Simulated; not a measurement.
# Simulated STM of 2H-WS2, 2 layers, AA, part 2 of 3

What would an STM show on 2H-WS2, 2 layers, AA at several biases?

Plane-wave DFT, PBE-D3(BJ), built-in PAW (the session's first sound run).

So far. Step 2 (Relaxing the slab): The lattice constant a goes from 3.180 to 3.157 Å.

**3. Images and spectra**

This step: plane-wave DFT, PBE-D3(BJ), built-in PAW; Tersoff-Hamann images.

In the Tersoff-Hamann model the current follows the density of the states between the Fermi level and the bias, at the tip's place. That density is a faint tail, so the mesh is dense, empty bands are added and converged tightly, and narrow windows give the spectrum.

The cell differs from the one that the last finished run ended in (c 50.951 → 26.823 Å).

Contents of input.yaml:

```yaml
crystal:
  lattice:
    - [3.1570459189, 0.0, 0.0]
    - [-1.5785229595, 2.7340819667, 0.0]
    - [0.0, 0.0, 26.8227445016]
  atoms:
    - { symbol: S, position: [0.3333333333, 0.6666666667, 0.3168952379] }
    - { symbol: W, position: [0.0, 0.0, 0.375674692] }
    - { symbol: S, position: [0.3333333333, 0.6666666667, 0.4343968288] }
    - { symbol: S, position: [0.3333333333, 0.6666666667, 0.5656031712] }
    - { symbol: W, position: [0.0, 0.0, 0.624325308] }
    - { symbol: S, position: [0.3333333333, 0.6666666667, 0.6831047621] }
kpoints:
  mp_grid: { grid: [24, 24, 1] }
hamiltonian:
  xc: pbe
  dispersion: d3bj
scf:
  occupations: { method: fermi_dirac, width: 0.05 }
  convergence: { dr2_threshold: 1.0e-09 }
  n_extra_bands: 13
efield:
  axis: 3
  dipole_correction: true
  ramp_position: 0.97
  ramp_width: 0.06
output:
  band_densities:
    - { e_range: [-0.8, 0] }
    - { e_range: [-2.0, 0] }
    - { e_range: [-3.0, 0] }
    - { e_range: [0, 0.8] }
    - { e_range: [0, 2.0] }
    - { e_range: [0, 3.0] }
    - { e_range: [-3.0, -2.8] }
    - { e_range: [-2.8, -2.6] }
    - { e_range: [-2.6, -2.4] }
    - { e_range: [-2.4, -2.2] }
    - { e_range: [-2.2, -2.0] }
    - { e_range: [-2.0, -1.8] }
    - { e_range: [-1.8, -1.6] }
    - { e_range: [-1.6, -1.4] }
    - { e_range: [-1.4, -1.2] }
    - { e_range: [-1.2, -1.0] }
    - { e_range: [-1.0, -0.8] }
    - { e_range: [-0.8, -0.6] }
    - { e_range: [-0.6, -0.4] }
    - { e_range: [-0.4, -0.2] }
    - { e_range: [-0.2, 0.0] }
    - { e_range: [0.0, 0.2] }
    - { e_range: [0.2, 0.4] }
    - { e_range: [0.4, 0.6] }
    - { e_range: [0.6, 0.8] }
    - { e_range: [0.8, 1.0] }
    - { e_range: [1.0, 1.2] }
    - { e_range: [1.2, 1.4] }
    - { e_range: [1.4, 1.6] }
    - { e_range: [1.6, 1.8] }
    - { e_range: [1.8, 2.0] }
    - { e_range: [2.0, 2.2] }
    - { e_range: [2.2, 2.4] }
    - { e_range: [2.4, 2.6] }
    - { e_range: [2.6, 2.8] }
    - { e_range: [2.8, 3.0] }
  band_residual_tolerance: 0.0001
  dos: { projected: true, e_range: [-5, 4] }
  write_potential: true
  write_density: true
  volumetric_format: npy
```

Command:

```bash
$ dft run input.yaml --threads 4 --pin off --max-ram 6144MiB --backend cpu --events-out ev --progress --plain --runs-dir out
```

Numbers of over 12 decimals in the logs are rounded to 6 here.

The log of the run:

```text
[...]
Crystal: 6 atoms, lattice volume = 231.524 Å³
Basis set: ecut = 420 eV, 4469 PW (Γ)
Bands: 39, of which v1, the nominal top of the filled ones, is band 26 counted from 1 (25 counted from 0)
Symmetry: 6 space group operations
k-points: 61 of 576 (time reversal used)
[...]
SCF iter   1: F=—  HF=-24384.907706 eV  |F-HF|=—  |Δ(HF+E_count)|=         —  Δρ=3.99e-3  dr2=6.22e-2  ethr=1.77e-3  p=-0.000 e·Å  D=-9.26e-15 V/Å  ΔV_dip=0.00 eV  dr2_dipole=5.68e-8  V_vac-E_F(+/−)=4.91/4.91 eV  ⟨swp⟩=10.3  Hψ=14520  notcnv=0  defer=62
efield: sawtooth ramp at fractional position 0.9700 (set: `efield.ramp_position`, or a place that a band, a saddle search or an elastic batch's reference lends), width 0.0600; the density the first Hamiltonian is built on has a dipole p = -0.000 e·Å; the dipole correction subtracts the counter field D = -9.26e-15 V/Å, which shifts the + side's vacuum level by +0.00 eV against the − side's; the planar-averaged density in the ramp window peaks in size at 4.7e-5 e/Å³
[...]
SCF iter   2: F=—  HF=-24384.910484 eV  |F-HF|=—  |Δ(HF+E_count)|=   2.78e-3  Δρ=2.39e-3  dr2=2.66e-2  ethr=1.20e-4  p=-0.000 e·Å  D=-4.79e-5 V/Å  ΔV_dip=0.00 eV  dr2_dipole=2.51e-7  V_vac-E_F(+/−)=4.84/4.84 eV  ⟨swp⟩=3.0  Hψ=4420  notcnv=0  defer=326
[...]
SCF iter  12: F=-24384.913116 eV  HF=-24384.913116 eV  |F-HF|=1.56e-10  |Δ(HF+E_count)|=  8.73e-11  Δρ=2.05e-7  dr2=2.37e-10  ethr=1.92e-12  p=0.000 e·Å  D=2.78e-8 V/Å  ΔV_dip=-0.00 eV  dr2_dipole=1.28e-14  V_vac-E_F(+/−)=4.70/4.70 eV  ⟨swp⟩=2.1  Hψ=5530  notcnv=0
SCF 1 converged in 12 iterations: F = -24384.913116 eV  dr2 = 2.37e-10
[...]
WARN: The output density's exchange-correlation potential varies sharply where the density is thin. Do not read a vacuum level from v_tot or v_xc, or from such a field of the output density. On a cell that repeats whose density bears no net charge and no dipole along the vacuum's axis use v_es (v_loc + v_h of the components); under efield.dipole_correction with no amplitude use v_es + v_field, which holds any externa [...]
SCF converged after 12 iterations
Free energy (F): -24384.913116 eV
[...]
Internal energy: -24384.913116 eV  (E = F + TS)
E sigma→0 (E₀):  -24384.913116 eV
Fermi energy:    3.019980 eV
Dipole field:    D = 0.000000 V/Å  (p = 0.000000 e·Å, saw-weighted, corrected)
Work function:   Φ+ = 4.7007 eV   Φ− = 4.7007 eV
Levels:          The Fermi level and band energies are counted from a zero that moves with the ramp; work functions are not
[...]
--- Band table (eV; the first three rows and the last of 61) ---
  k-point 0: bands = [... 22 lower, 0.4720, 0.4720, 1.7113, 2.2198, 4.9554, 4.9554, 4.9905, 4.9905, ... 9 higher]
  k-point 1: bands = [... 22 lower, 0.4817, 0.6114, 1.7069, 2.1994, 4.9145, 4.9567, 4.9962, 5.0066, ... 9 higher]
  k-point 2: bands = [... 22 lower, 0.5095, 0.7650, 1.6860, 2.1302, 4.7417, 4.8522, 4.8589, 4.9611, ... 9 higher]
  k-point 60: bands = [... 22 lower, -0.5922, -0.1972, 2.0069, 2.0542, 3.9611, 3.9617, 5.1440, 5.4728, ... 9 higher]
--- Band densities, each state counted as filled ---
  window                                       electrons  max residual (eV)  cut levels
  e_range: [-0.8, 0]                            0.000000                  -           0
  e_range: [-2, 0]                              3.468750             3.7e-6           0
  e_range: [-3, 0]                              8.173611             3.7e-6           0
  e_range: [0, 0.8]                             0.000000                  -           0
  e_range: [0, 2]                               6.527778             2.0e-5           0
  e_range: [0, 3]                              12.114583             2.2e-5           0
  e_range: [-3, -2.8]                           1.368056             2.5e-6           0
  e_range: [-2.8, -2.6]                         1.125000             3.1e-6           0
  e_range: [-2.6, -2.4]                         0.909722             2.8e-6           0
  e_range: [-2.4, -2.2]                         0.531250             2.8e-6           0
  e_range: [-2.2, -2]                           0.770833             2.5e-6           0
  e_range: [-2, -1.8]                           1.052083             3.7e-6           0
  e_range: [-1.8, -1.6]                         0.895833             3.7e-6           0
  e_range: [-1.6, -1.4]                         0.687500             3.0e-6           0
  e_range: [-1.4, -1.2]                         0.482639             3.3e-6           0
  e_range: [-1.2, -1]                           0.236111             2.2e-6           0
  e_range: [-1, -0.8]                           0.114583             1.5e-6           0
  e_range: [-0.8, -0.6]                         0.000000                  -           0
  e_range: [-0.6, -0.4]                         0.000000                  -           0
  e_range: [-0.4, -0.2]                         0.000000                  -           0
  e_range: [-0.2, 0]                            0.000000                  -           0
  e_range: [0, 0.2]                             0.000000                  -           0
  e_range: [0.2, 0.4]                           0.000000                  -           0
  e_range: [0.4, 0.6]                           0.000000                  -           0
  e_range: [0.6, 0.8]                           0.000000                  -           0
  e_range: [0.8, 1]                             0.243056             2.0e-5           0
  e_range: [1, 1.2]                             0.687500             1.6e-5           0
  e_range: [1.2, 1.4]                           0.791667             1.6e-5           0
  e_range: [1.4, 1.6]                           1.062500             1.7e-5           0
  e_range: [1.6, 1.8]                           1.937500             1.7e-5           0
  e_range: [1.8, 2]                             1.805556             1.5e-5           0
  e_range: [2, 2.2]                             1.187500             1.5e-5           0
  e_range: [2.2, 2.4]                           1.260417             1.7e-5           0
  e_range: [2.4, 2.6]                           1.329861             1.6e-5           0
  e_range: [2.6, 2.8]                           0.937500             1.6e-5           0
  e_range: [2.8, 3]                             0.871528             2.2e-5           0
```

The job ended after 18 s (4 threads of Arm Neoverse V2, shared host; peak memory 1.1 GiB; 68 s of CPU time).

The column dr2 measures how far the density is from self-consistency, as an energy; F and HF (Harris–Foulkes) agree once it is small.

This step gave:

```
dipole along the normal : 2.16e-7 e·Å
decay constant at -2 V  : 1.280 Å⁻¹
decay constant at -3 V  : 1.370 Å⁻¹
decay constant at +2 V  : 1.010 Å⁻¹
decay constant at +3 V  : 1.028 Å⁻¹
```

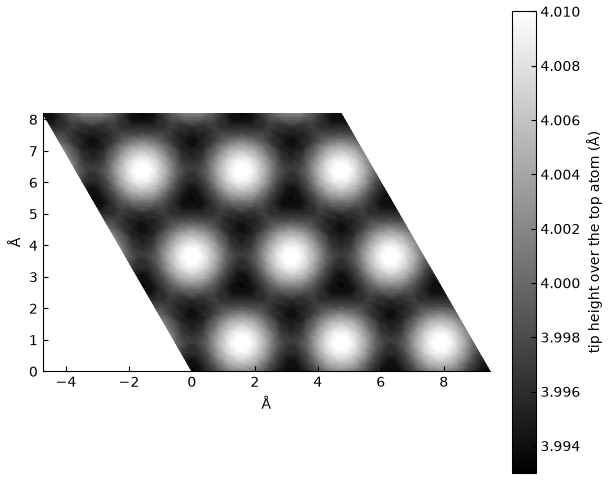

Tip height over the top atom over a1 and a2. Constant current at the density 9.615e-05 e/Å^3, sample bias +3 V. The cell is repeated, with its origin at the lower left corner.

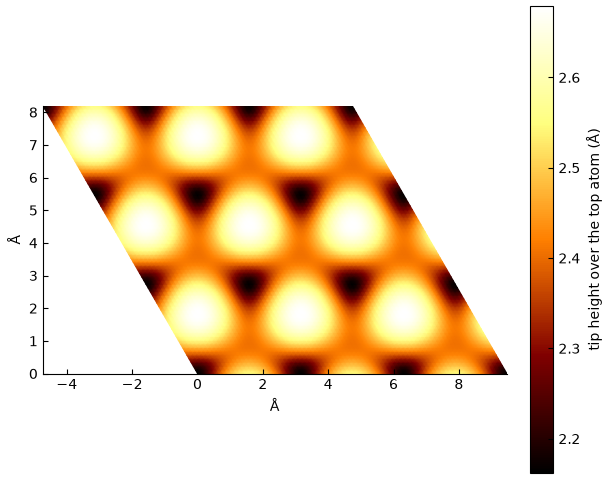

Tip height over the top atom over a1 and a2. Constant current at the density 1.880e-04 e/Å^3, sample bias -2 V. The cell is repeated, with its origin at the lower left corner.

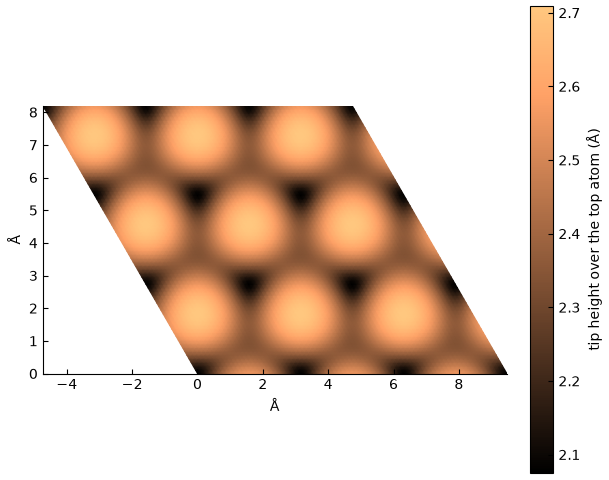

Tip height over the top atom over a1 and a2. Constant current at the density 5.415e-04 e/Å^3, sample bias -3 V. The cell is repeated, with its origin at the lower left corner.

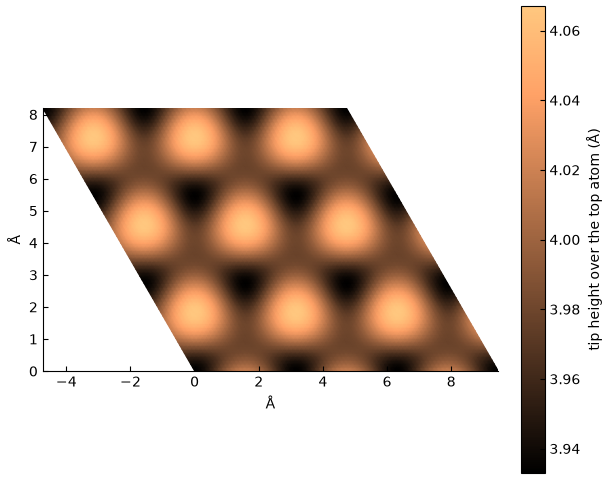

Tip height over the top atom over a1 and a2. Constant current at the density 8.725e-06 e/Å^3, sample bias -3 V. The cell is repeated, with its origin at the lower left corner.

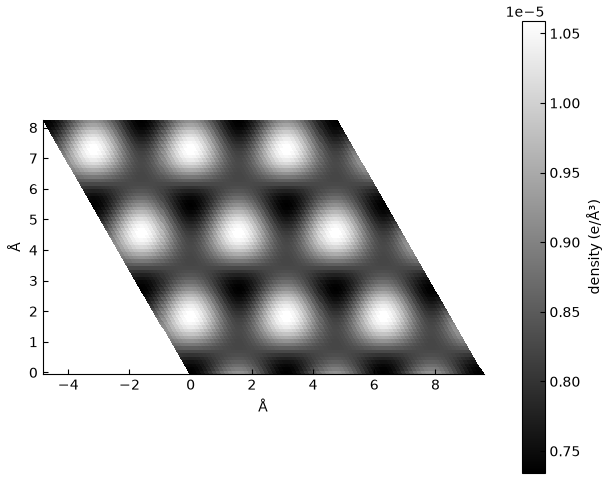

Density over a1 and a2. Constant height 4 Å over the top atom, sample bias -3 V. The cell is repeated, with its origin at the lower left corner.

Table of local density of states 4 A over the top atom by energy, zero at the Fermi level of the run, which the smearing sets inside the gap; values in e/(Å³ eV):

| energy (eV) | mean over the cell | over S (atom 6) | over W (atom 5) |
| --- | --- | --- | --- |
| -2.90 | 2.6e-6 | 4.6e-6 | 1.2e-6 |
| -2.50 | 4.7e-6 | 5.9e-6 | 4.0e-6 |
| -2.30 | 5.0e-6 | 6.0e-6 | 4.4e-6 |
| -1.90 | 1.7e-6 | 2.4e-6 | 1.1e-6 |
| -1.50 | 4.0e-6 | 4.5e-6 | 3.5e-6 |
| -1.10 | 1.3e-6 | 1.4e-6 | 1.2e-6 |
| -0.90 | 3.6e-6 | 3.9e-6 | 3.5e-6 |
| -0.50 | 0 | 0 | 0 |
| -0.10 | 0 | 0 | 0 |
| 0.10 | 0 | 0 | 0 |
| 0.50 | 0 | 0 | 0 |
| 0.90 | 1.2e-5 | 1.2e-5 | 1.2e-5 |
| 1.10 | 3.9e-5 | 3.9e-5 | 3.8e-5 |
| 1.50 | 7.4e-5 | 7.4e-5 | 7.3e-5 |
| 1.90 | 7.0e-5 | 7.0e-5 | 7.2e-5 |
| 2.30 | 2.9e-5 | 2.6e-5 | 2.8e-5 |
| 2.50 | 3.8e-5 | 3.4e-5 | 3.3e-5 |
| 2.90 | 2.6e-5 | 2.7e-5 | 2.8e-5 |

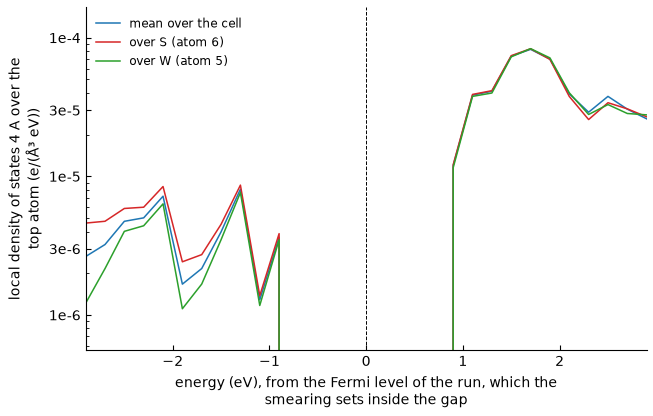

Local density of states 4 A over the top atom, plotted against energy.

States from -3 to 0 eV. The planar mean of the window's density by height over the top atom:

```csv
height over the top atom (Å),planar mean of the window's density (e/Å³)
1.50,0.00892
1.75,0.00441
2.00,0.00218
2.25,0.00108
2.50,5.4e-4
2.75,2.7e-4
3.00,1.4e-4
3.25,6.8e-5
3.50,3.4e-5
3.75,1.7e-5
4.00,8.7e-6
4.25,4.4e-6
4.50,2.2e-6
4.75,1.1e-6
5.00,5.7e-7
5.25,2.9e-7
5.50,1.5e-7
5.75,7.6e-8
6.00,3.9e-8
6.25,2.0e-8
6.50,1.0e-8
6.75,5.3e-9
```

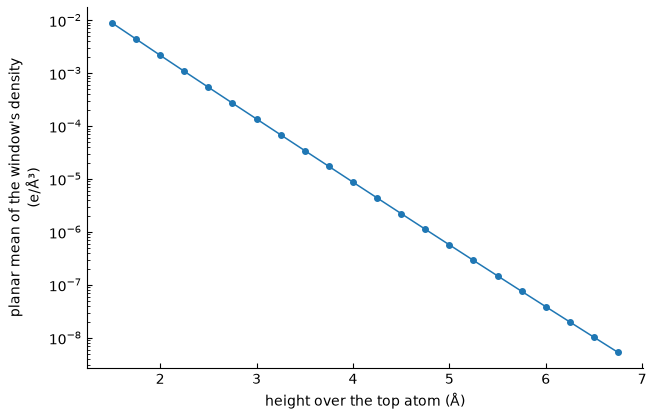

Planar mean of the window's density against height over the top atom.

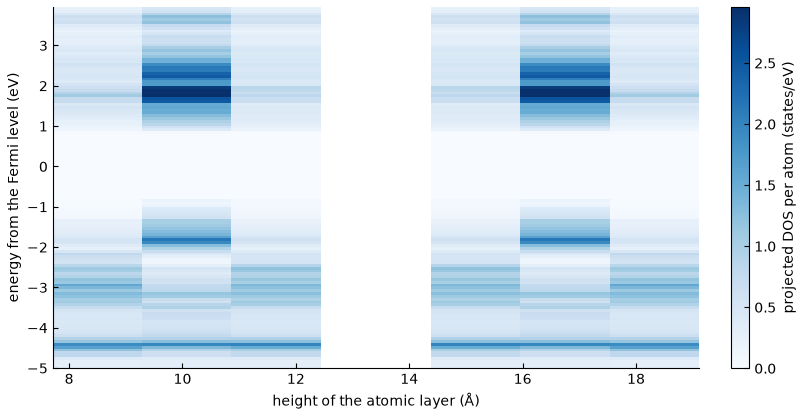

Projected DOS per atom over height of the atomic layer and energy from the Fermi level. Layers: S W S S W S from below.

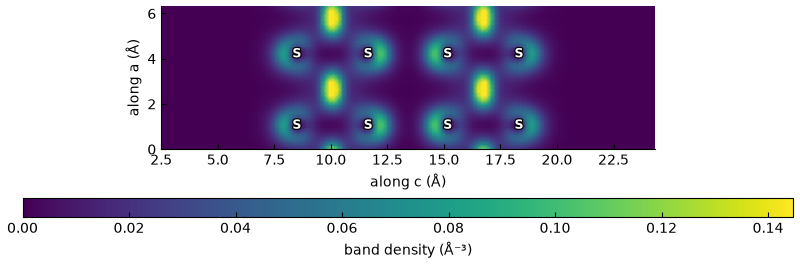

Band density in the ca plane at fractional y = 0.667, with atoms of S within 0.2 Å of it. The far vacuum is left out of the map.

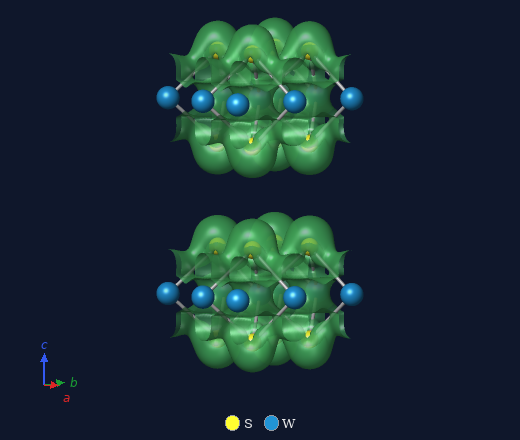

Surface of band density = 0.037 Å⁻³, which holds about 70 % of the integral of its size. 2×2×1 cells are drawn. Bonds to atoms that aren't drawn are left out.

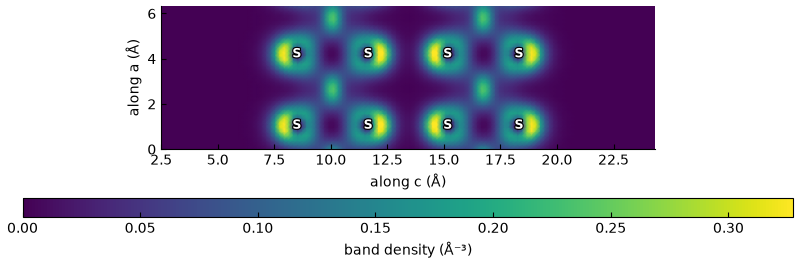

Band density in the ca plane at fractional y = 0.667, with atoms of S within 0.2 Å of it. The far vacuum is left out of the map.

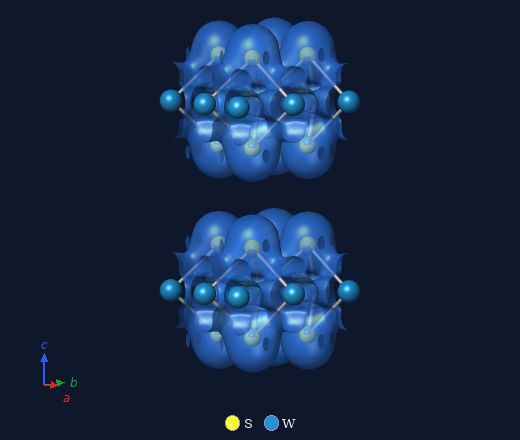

Surface of band density = 0.086 Å⁻³, which holds about 70 % of the integral of its size. 2×2×1 cells are drawn. Bonds to atoms that aren't drawn are left out.

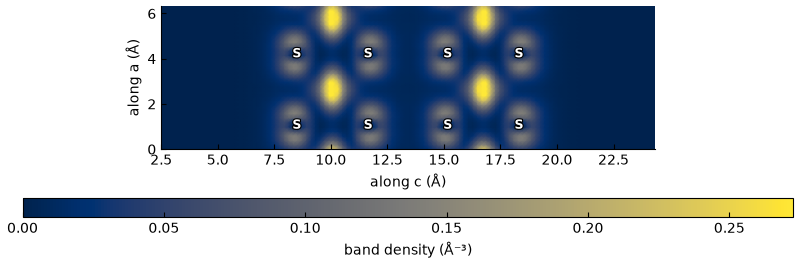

Band density in the ca plane at fractional y = 0.667, with atoms of S within 0.2 Å of it. The far vacuum is left out of the map.

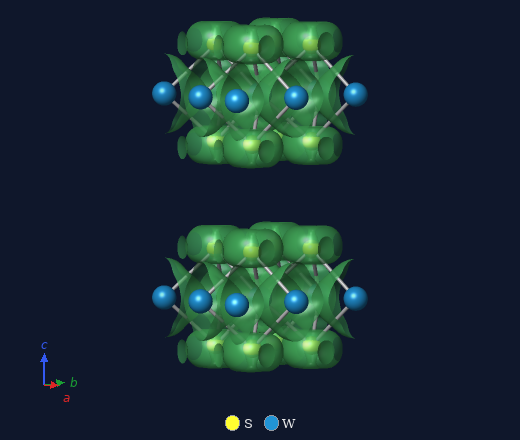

Surface of band density = 0.06 Å⁻³, which holds about 70 % of the integral of its size. 2×2×1 cells are drawn. Bonds to atoms that aren't drawn are left out.

Over the biases and setpoints the corrugation runs from 0.0063 to 0.64 Å.

[end of part 2 of 3]

[Logs are printed without paths, hosts, clocks, repeated set-up lines and the standing remarks that a program may print on its own settings, such as how far it seeks lower states.]

[Hosts, paths, dates, database ids (printed as entryN), source tags and the programs' standing remarks are cut or masked in the printed files.]
